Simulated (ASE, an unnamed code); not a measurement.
# A ladder of settings on SiC(10-10)/MgS(100) interface (76 atoms), part 3 of 4

One fixed geometry of SiC(10-10)/MgS(100) interface (76 atoms) is solved on a ladder of settings. A setting counts as converged where the r.m.s. difference of forces stays under 1 % of the r.m.s. force.

unnamed code; Kohn-Sham DFT, PBE, PAW (set soft_2), plane waves.

The cell: 24 Si, 24 C, 14 Mg and 14 S. The host structure and its lattice constant were typed by rule, without a check against the phase diagram.

So far. Step 7 (Norm-conserving potentials (1143 eV)): Forces differ from the reference by 7.8 meV/Å r.m.s., 0.75 % of their size; the pressure by +0.092 GPa. It took 18 s and 17 cycles; the reference's time can't be set against it, since the two runs asked for unlike analyses. Step 8 (Accuracy high): Forces differ from the reference by 0.011 meV/Å r.m.s., 0.0011 % of their size, well within a tolerance of 1 %.

## (9) Dispersion D4

Semilocal functionals miss long-range dispersion, so a term for it is added. Such a term doesn't depend on the density, so the levels stay.

This step: Kohn-Sham DFT, PBE+D4, PAW (set soft_2), plane waves (unnamed code).

File input.yaml:

```yaml
crystal:
  lattice:
    - [11.8227, 0.0, 0.0]
    - [-1.10952, 7.88027, 0.0]
    - [0.0, 0.0, 10.74772]
  atoms:
    [... the 76 atom lines of step 2 ...]
kpoints:
  mp_grid: { grid: [1, 2, 1] }
hamiltonian:
  xc: pbe
  dispersion: d4
scf:
  occupations: { method: fermi_dirac, width: 0.05 }
output:
  forces: true
  stress: true
  populations: true
  dos:
    method: { smearing: { sigma: 0.15 } }
    de: 0.1
    projected:
      site_lists:
        C: [C]
        Mg: [Mg]
        S: [S]
        Si: [Si]
        SiC: [0, 1, 2, 3, 4, 5, 6, 7, 8, 9, 10, 11, 12, 13, 14, 15, 16, 17, 18, 19, 20, 21, 22, 23, 24, 25, 26, 27, 28, 29, 30, 31, 32, 33, 34, 35, 36, 37, 38, 39, 40, 41, 42, 43, 44, 45, 46, 47]
        MgS: [48, 49, 50, 51, 52, 53, 54, 55, 56, 57, 58, 59, 60, 61, 62, 63, 64, 65, 66, 67, 68, 69, 70, 71, 72, 73, 74, 75]
  eigenvalues: true
```

The run is started by

```console
dft run input.yaml --threads 8 --pin off --max-ram 15872MiB --backend cpu --events-out ev --progress --plain --runs-dir out
```

Numbers of over 12 decimals in the logs are rounded to 6 here.

What it wrote:

```text
[...]
Crystal: 76 atoms, lattice volume = 1001.323 Å³
Basis set: ecut = 420 eV, 19535 PW (Γ), exchange–correlation on 160×108×144 points (8 copies of the dense FFT grid, shifted against one another)
Bands: 284, of which v1, the nominal top of the filled ones, is band 208 counted from 1 (207 counted from 0)
Symmetry: 1 space group operations
[...]
k-points: 2
[...]
SCF iter   1: F=—  HF=-60875.075495 eV  |F-HF|=—  |Δ(HF+E_count)|=         —  Δρ=6.35e-3  dr2=1.36e0  ethr=1.77e-3  ⟨swp⟩=6.5  Hψ=2554  notcnv=0  defer=82
[...]
SCF iter  10: F=—  HF=-60874.929109 eV  |F-HF|=—  |Δ(HF+E_count)|=   1.07e-7  Δρ=1.69e-6  dr2=1.66e-7  ethr=2.21e-10  ⟨swp⟩=2.0  Hψ=862  notcnv=0  defer=124
SCF iter  11: F=-60874.929109 eV  HF=-60874.929109 eV  |F-HF|=3.13e-8  |Δ(HF+E_count)|=   1.69e-8  Δρ=6.90e-7  dr2=3.50e-8  ethr=2.40e-11  ⟨swp⟩=12.0  Hψ=2793  notcnv=0
WARN: dispersion: an atom stands within reach of a switch of its C6 between two reference coordination numbers of its element: through that C6 alone, e_disp changes by 0.025 eV or more while the distances to its neighbours run over a stretch of 0.05 Å that contains this geometry (sites counted from 0 in the run's list of atoms or, [...]
SCF 1 converged in 11 iterations: F = -60874.929109 eV  dr2 = 3.50e-8
[...]
SCF converged after 11 iterations
Free energy (F): -60874.929109 eV
[...]
Internal energy: -60874.757233 eV  (E = F + TS)
E sigma→0 (E₀):  -60874.843171 eV
Entropy (-TS):   -0.171876 eV (-2.262 meV/atom)
Fermi energy:    9.040647 eV
[...]
Σ components = -60874.929109   (vs F -60874.929109, Δ=0.00e0)
--- Forces (eV/Å), atoms counted from 1 ---
  atom   1  Si     1.33289685     0.41478945     2.01586886
  atom   2  C     -0.70315774    -0.62127215    -1.54996111
  atom   3  Si     0.91783958    -0.47829012    -1.97995010
  atom   4  C      0.57423498    -1.70956653     1.02933896
[...]
atom  76  S     -0.05803851    -0.39452979     0.78930601
  max |Σ_I F_I| component: 9.70e-5 eV/Å
--- Stress (GPa, compression-positive) ---
       -2.319886      -0.016597       0.216545
       -0.016599       0.652158      -0.117295
        0.216545      -0.117295       2.585867
  P = ⅓ Tr σ = 0.3060 GPa (3.060 kbar)
--- Band table (eV) ---
[...]
--- Löwdin populations: 76 sites ---
  site symbol       q [e]
     0     Si      3.2529
     1      C      4.9642
     2     Si      2.9499
[...]
75      S      6.8030
  spilling = 0.011463 (of n_electrons = 416.000000)
```

Wall time 4.9 s (8 threads of AMD EPYC 9R45, shared host); peak memory 3 GiB; 35 s of CPU time.

The program notes that the dispersion model switches parameters near this geometry.

Forces differ from the reference by 58 meV/Å r.m.s., 5.5 % of their size; the pressure by -3.1 GPa. The program warns that the dispersion model switches parameters near this geometry, so part of the change in forces and pressure may be an artefact.

## (10) Cutoff 200 eV

A lower cutoff means fewer plane waves; the question is what that does to the forces. It goes from 420 to 200 eV.

This step: Kohn-Sham DFT, PBE, PAW (set soft_2), plane waves (unnamed code).

Edit input.yaml of step 9 so:

```diff
@@ -11,3 +11,2 @@
   xc: pbe
-  dispersion: d4
 scf:
@@ -19,3 +18,3 @@
   dos:
-    method: { smearing: { sigma: 0.15 } }
+    method: { smearing: { sigma: 0.1 } }
     de: 0.1
@@ -30 +29,3 @@
   eigenvalues: true
+basis:
+  ecutwfc: "200 eV"
```

What it wrote:

```text
Warning: basis.ecutwfc = 200 eV is below the records' recommended 420 eV, and the density's cutoff is lower with it unless basis.ecutrho_ratio is high enough to keep the records' density cutoff: compare with a run at a higher cutoff
[...]
Crystal: 76 atoms, lattice volume = 1001.323 Å³
Basis set: ecut = 200 eV, 6471 PW (Γ), exchange–correlation on 120×80×100 points (8 copies of the dense FFT grid, shifted against one another)
Bands: 284, of which v1, the nominal top of the filled ones, is band 208 counted from 1 (207 counted from 0)
Symmetry: 1 space group operations
[...]
k-points: 2
[...]
SCF iter   1: F=—  HF=-60787.027333 eV  |F-HF|=—  |Δ(HF+E_count)|=         —  Δρ=3.26e-2  dr2=7.36e0  ethr=1.77e-3  ⟨swp⟩=6.5  Hψ=2474  notcnv=0  defer=61
[...]
SCF iter  12: F=-60785.116127 eV  HF=-60785.116127 eV  |F-HF|=3.11e-8  |Δ(HF+E_count)|=   7.79e-9  Δρ=1.21e-6  dr2=4.08e-8  ethr=2.40e-11  ⟨swp⟩=11.5  Hψ=2649  notcnv=0
SCF 1 converged in 12 iterations: F = -60785.116127 eV  dr2 = 4.08e-8
[...]
SCF converged after 12 iterations
Free energy (F): -60785.116127 eV
[...]
Internal energy: -60784.948779 eV  (E = F + TS)
E sigma→0 (E₀):  -60785.032453 eV
Entropy (-TS):   -0.167348 eV (-2.202 meV/atom)
Fermi energy:    9.118981 eV
[...]
--- Forces (eV/Å), atoms counted from 1 ---
  atom   1  Si     1.48884063     0.35308223     1.56299481
  atom   2  C     -0.74042174    -0.64967870    -1.54634393
  atom   3  Si     0.94362033    -0.48126147    -1.94540565
  atom   4  C      0.47572035    -1.58962056     0.58689789
  atom   5  Si     0.04768048     0.25271872     2.66499622
  atom   6  C      1.64067234    -0.16290238    -0.82302391
  atom   7  Si    -1.73094887     0.83641396    -1.00144907
  atom   8  C      0.72287399    -0.04608059     1.72844611
  atom   9  Si    -0.75782005     0.91140950     1.54017844
  atom  10  C      0.60517818     0.17876973    -1.61355305
  atom  11  Si    -0.77725308    -0.58842946    -0.00538686
  atom  12  C      0.92665536     0.47515960     0.79338888
  atom  13  Si     0.63453983    -0.54668201     1.53563607
  atom  14  C     -0.26921335    -0.31897997    -1.26997535
[...]
atom  75  Mg    -0.78499186     0.60117742    -1.37813808
  atom  76  S      0.01495003    -0.38886461     0.94436436
  max |Σ_I F_I| component: 3.35e-3 eV/Å
--- Stress (GPa, compression-positive) ---
        5.090445       0.031838       0.157595
        0.031837       8.145333      -0.200883
        0.157595      -0.200883       8.415693
  P = ⅓ Tr σ = 7.2172 GPa (72.172 kbar)
--- Band table (eV) ---
[...]
--- Löwdin populations: 76 sites ---
  site symbol       q [e]
     0     Si      3.2536
     1      C      4.9641
     2     Si      2.9506
[...]
75      S      6.8067
  spilling = 0.011904 (of n_electrons = 416.000000)
```

Elapsed: 2 s, on 8 threads; peak memory 1.3 GiB.

The program notes that the cutoff lies under the one recommended for these potentials.

Forces differ from the reference by 143 meV/Å r.m.s., 14 % of their size, far over a tolerance of 1 %; the energy by +871 meV/atom and the pressure by +3.8 GPa. The setting is coarser than the default on purpose.

## (11) With basis.xc_grid = 3 and scf.lower_state_search = "light"

Changed here: basis.xc_grid = 3 and scf.lower_state_search = "light".

Edit input.yaml of step 10 so:

```diff
@@ -13,2 +13,3 @@
   occupations: { method: fermi_dirac, width: 0.05 }
+  lower_state_search: light
 output:
@@ -18,3 +19,3 @@
   dos:
-    method: { smearing: { sigma: 0.1 } }
+    method: { smearing: { sigma: 0.08 } }
     de: 0.1
@@ -30,2 +31,2 @@
 basis:
-  ecutwfc: "200 eV"
+  xc_grid: 3
```

What it wrote:

```text
[...]
Crystal: 76 atoms, lattice volume = 1001.323 Å³
Basis set: ecut = 420 eV, 19535 PW (Γ), exchange–correlation on 240×162×216 points (27 copies of the dense FFT grid, shifted against one another)
Bands: 284, of which v1, the nominal top of the filled ones, is band 208 counted from 1 (207 counted from 0)
Symmetry: 1 space group operations
[...]
k-points: 2
[...]
SCF iter   1: F=—  HF=-60851.482342 eV  |F-HF|=—  |Δ(HF+E_count)|=         —  Δρ=6.35e-3  dr2=1.36e0  ethr=1.77e-3  ⟨swp⟩=6.5  Hψ=2554  notcnv=0  defer=82
[...]
SCF iter  10: F=—  HF=-60851.334718 eV  |F-HF|=—  |Δ(HF+E_count)|=   9.91e-8  Δρ=1.55e-6  dr2=1.42e-7  ethr=2.06e-10  ⟨swp⟩=2.0  Hψ=862  notcnv=0  defer=124
SCF iter  11: F=-60851.334718 eV  HF=-60851.334718 eV  |F-HF|=2.50e-8  |Δ(HF+E_count)|=   1.58e-8  Δρ=6.29e-7  dr2=2.86e-8  ethr=2.40e-11  ⟨swp⟩=12.0  Hψ=2793  notcnv=0
SCF 1 converged in 11 iterations: F = -60851.334718 eV  dr2 = 2.86e-8
[...]
SCF converged after 11 iterations
Free energy (F): -60851.334718 eV
[...]
Internal energy: -60851.162842 eV  (E = F + TS)
E sigma→0 (E₀):  -60851.248780 eV
Entropy (-TS):   -0.171876 eV (-2.262 meV/atom)
Fermi energy:    9.040647 eV
[...]
Σ components = -60851.334718   (vs F -60851.334718, Δ=0.00e0)
--- Forces (eV/Å), atoms counted from 1 ---
  atom   1  Si     1.33084783     0.42982704     1.99434514
  atom   2  C     -0.71246966    -0.62598390    -1.56264344
  atom   3  Si     0.92725936    -0.48162894    -2.00121741
  atom   4  C      0.57939417    -1.72322023     0.97004172
[...]
atom  76  S      0.00320331    -0.40216269     0.97245916
  max |Σ_I F_I| component: 5.54e-5 eV/Å
--- Stress (GPa, compression-positive) ---
        0.975026       0.002574       0.145057
        0.002573       3.892534      -0.176501
        0.145057      -0.176502       5.362147
  P = ⅓ Tr σ = 3.4099 GPa (34.099 kbar)
--- Band table (eV) ---
[...]
--- Löwdin populations: 76 sites ---
  site symbol       q [e]
     0     Si      3.2529
     1      C      4.9642
     2     Si      2.9499
[...]
75      S      6.8030
  spilling = 0.011463 (of n_electrons = 416.000000)
```

Run time: 4.8 s. Hardware: 8 threads; peak memory 3.2 GiB.

Forces differ from the reference by 0.003 meV/Å r.m.s., 3.0e-4 % of their size.

## (12) Cost against change

Each row is set against the plane-wave reference (Kohn-Sham DFT, PBE, PAW (set soft_2), plane waves; r.m.s. force component 1.04 eV/Å). Energies are set beside the reference only for runs with its functional, potentials and electron count. The program adds a Pulay correction for the finite basis to its stress, so pressure follows the cutoff otherwise than in a code without one. Times are for 8 threads of AMD EPYC 9R45, shared host. The reference's time includes the DOS and grids, which some other runs skip.

```csv
run,"Δ force, r.m.s. (meV/Å)",share of r.m.s. force (%),Δ energy (meV/atom),Δ pressure (GPa),cycles,time,host memory (GiB)
reference,-,-,-,-,11,4.9 s,3.0
cutoff 500 eV,0.215,0.0205,-0.971,-0.0025,11,5.7 s,3.8
support functions low,0.609,0.0583,-1.28,6.0e-4,13,19 s,1.7
spin polarised,7.26,0.695,-0.0521,-0.0079,34,17 s,4.6
Γ point alone,85.1,8.15,9.94,-0.0971,12,2.4 s,1.2
norm-conserving potentials (1143 eV),7.82,0.748,-,0.0923,17,18 s,10
accuracy high,0.011,0.0011,0,1.0e-4,14,5.3 s,3.1
dispersion D4 ‡,57.9,5.55,-,-3.10,11,4.9 s,3.0
cutoff 200 eV,143,13.7,871,3.81,12,2 s,1.3
basis.xc_grid = 3 and scf.lower_state_search = "light",0.003,3.0e-4,-0.0035,0,11,4.8 s,3.2
```

‡ The program warns that the dispersion model switches parameters near this geometry, so part of these differences may be an artefact.

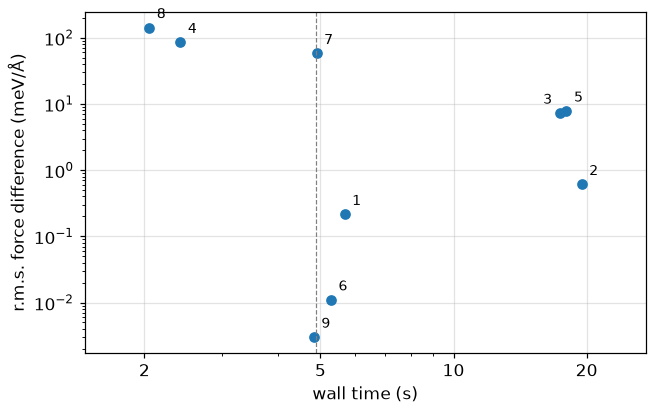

Force difference from the reference against wall time; the dashed line marks the reference's time. Points: 1 cutoff 500 eV; 2 support functions low; 3 spin polarised; 4 Γ point alone; 5 norm-conserving potentials (1143 eV); 6 accuracy high; 7 dispersion D4; 8 cutoff 200 eV; 9 basis.xc_grid = 3 and scf.lower_state_search = "light".

## (13) What the reference run shows

The comparisons rest on this run, so its electronic structure is set out here.

Length of the force by element:

```csv
element,coordination,atoms,mean length of the force (eV/Å),spread,least,most
C,all,24,1.62,0.611,0.364,2.88
Mg,all,14,1.35,0.591,0.548,2.64
S,all,14,1.13,0.422,0.394,2.09
Si,all,24,2.22,0.569,0.920,3.09
```

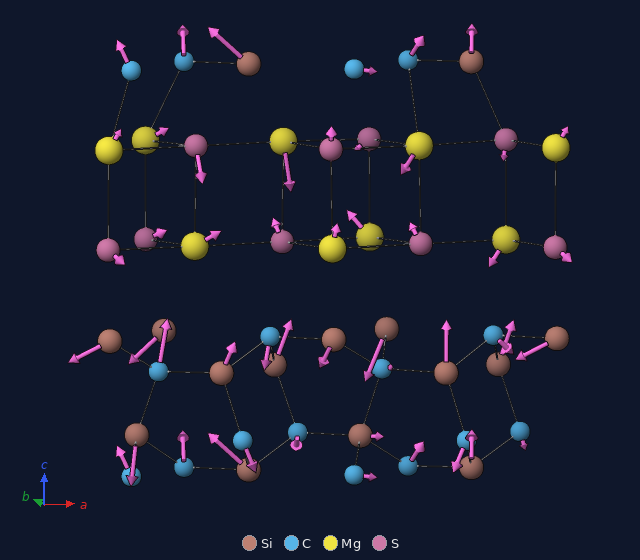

Forces as arrows; the longest in the cell is 3.09 eV/Å. Drawn is a slice 4 Å thick, seen along the normal of the ac plane. Bonds to atoms that aren't drawn are left out.

Löwdin charges by element (they lack the spilled electrons, 0.063 e an atom on average):

```csv
element,coordination,atoms,mean charge (e),spread,least,most
C,all,24,-0.963,0.0734,-1.14,-0.825
Mg,all,14,1.45,0.0178,1.42,1.47
S,all,14,-0.957,0.0812,-1.10,-0.803
Si,all,24,0.875,0.186,0.526,1.06
```

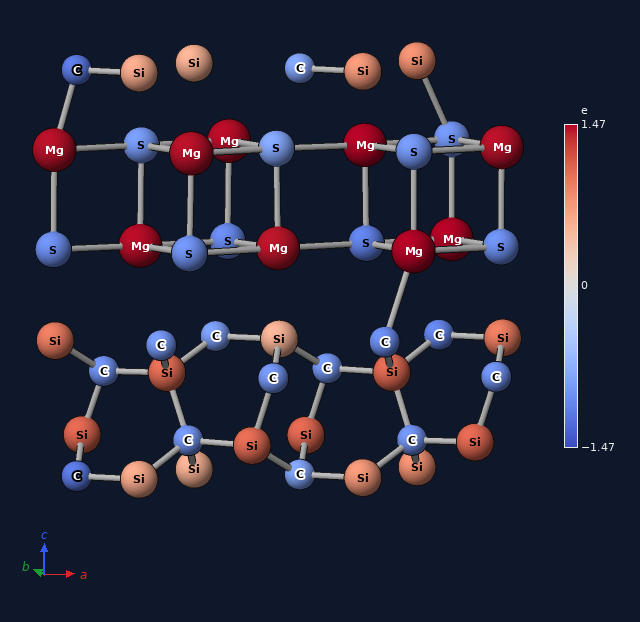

Atoms coloured by Löwdin charge. Drawn is a slice 4 Å thick, seen along the normal of the ac plane. Bonds to atoms that aren't drawn are left out.

By region:

```csv
region,atoms,mean length of the force (eV/Å)
SiC,48,1.92
MgS,28,1.24
```

States in the cell by windows of 1 eV, zero at the Fermi level; the larger projections on atomic orbitals stand beside the total:

```csv
from (eV),to (eV),total,SiC,C p,MgS,S p,Si p,Si s
-14,-13,19.9,9.2,0.7,10.7,0.1,2.9,2.0
-13,-12,17.1,10.7,0.8,6.3,0.1,3.0,2.0
-12,-11,13.3,11.2,0.8,2.0,0.2,3.1,1.6
-11,-10,7.0,6.6,0.3,0.4,0.1,2.1,0.6
-10,-9,0.8,0.8,0.4,0.1,0.0,0.2,0.2
-9,-8,14.8,13.4,6.2,1.4,1.0,2.2,4.3
-8,-7,13.2,11.8,5.3,1.3,1.0,2.2,2.9
-7,-6,23.6,16.2,7.8,7.3,6.0,5.1,1.8
-6,-5,30.0,15.5,8.3,14.2,12.1,5.0,1.3
-5,-4,33.1,19.6,11.5,12.9,11.9,6.0,1.1
-4,-3,38.5,20.2,13.3,17.5,16.9,5.5,0.7
-3,-2,36.8,21.1,15.0,15.0,14.5,5.1,0.5
-2,-1,16.8,12.5,9.4,3.8,3.6,2.5,0.2
-1,0,20.8,14.5,9.0,5.0,4.1,3.8,0.8
0,1,15.3,9.8,4.1,4.2,3.0,4.0,1.1
1,2,10.3,6.3,2.2,2.7,1.3,2.8,0.9
2,3,12.4,5.2,1.1,3.8,0.7,2.5,0.7
3,4,24.6,11.9,2.1,4.1,0.9,6.6,1.2
4,5,34.7,14.8,3.1,4.4,1.1,8.1,1.8
```

Between -26 and -14 eV lie 19 more states.

The stored curve holds about 304 of the 416 electrons; the rest, give or take the few that broadening carries across the Fermi level, lie in deeper levels below its range.

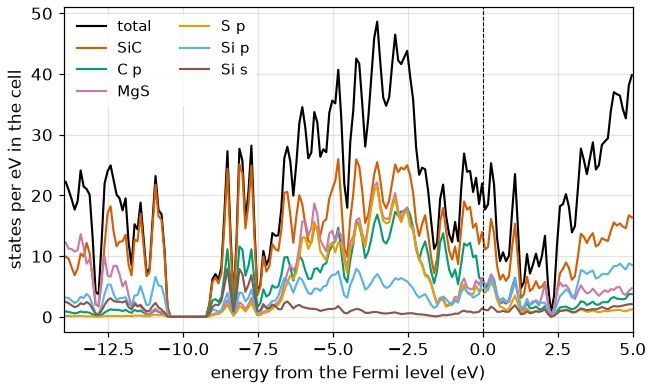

Total and projected density of states, with the broadening of the input.

The levels nearest the highest filled one (over half full), pooled over k-points and spins:

```csv
level less the highest filled one (eV),occupation
-0.235,1.99
-0.205,1.98
-0.200,1.98
-0.0901,1.80
-0.028,1.44
0,1.19
0.0286,0.909
0.0646,0.578
0.174,0.087
0.223,0.033
0.283,0.01
0.286,0.01
```

Planar average of the electrostatic potential energy along the normal, with the Fermi level as zero, after a running mean with a triangular window 4 Å wide at its base:

```csv
height (Å),potential energy (eV)
0.0,-8.18
0.4,-8.59
0.9,-8.66
1.3,-8.27
1.6,-8.01
2.1,-8.07
2.5,-8.39
3.0,-8.29
3.4,-7.61
3.9,-6.49
4.2,-5.71
4.6,-4.98
5.1,-4.99
5.5,-5.46
6.0,-5.74
6.4,-5.47
6.7,-5.17
7.2,-4.95
7.6,-5.07
8.1,-5.58
8.5,-6.24
9.0,-6.56
9.3,-6.56
9.7,-6.70
10.2,-7.26
10.6,-7.99
```

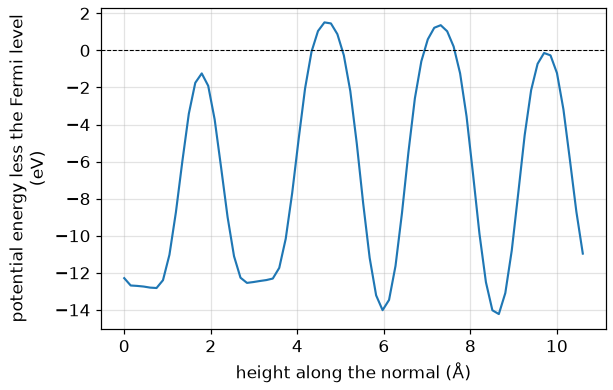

Planar average of the electrostatic potential energy; the dashed line is the Fermi level.

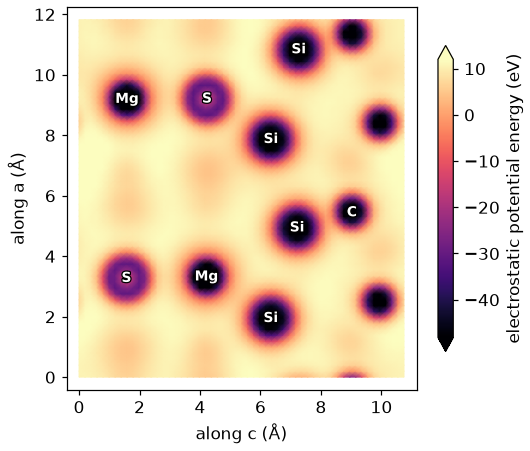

Electrostatic potential energy in the ca plane at fractional y = 0.321, with atoms of Si and C and S and Mg within 0.2 Å of it. With pseudopotentials it is smooth inside the atoms' cores, unlike the true potential. The map starts off the cell's origin, so that atoms lie inside it.

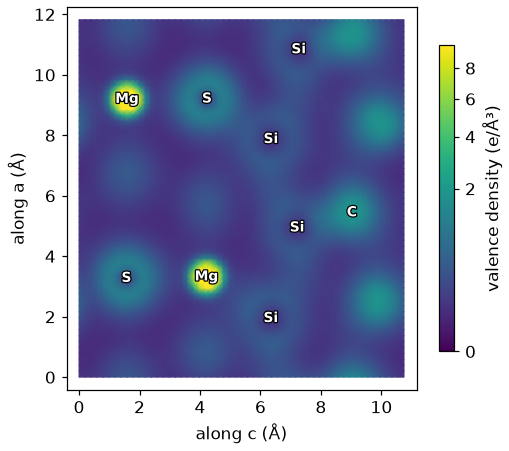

Valence density in the ca plane at fractional y = 0.321, with atoms of Si and C and S and Mg within 0.2 Å of it. It is the smooth field of the valence electrons, not physical close to the nuclei. The map starts off the cell's origin, so that atoms lie inside it. The colour scale is stretched toward low values.

Mean Löwdin charges: C -0.96, Mg +1.45, S -0.96, Si +0.87 e (they miss 1.1 % of the electrons, so they add up to more than the cell's charge).

(Part 3 of 4 ends here.)

[Logs are printed without paths, hosts, clocks, repeated set-up lines and the standing remarks that a program may print on its own settings, such as how far it seeks lower states.]

[Hosts, paths, dates, database ids (printed as entryN), source tags and the programs' standing remarks are cut or masked in the printed files.]
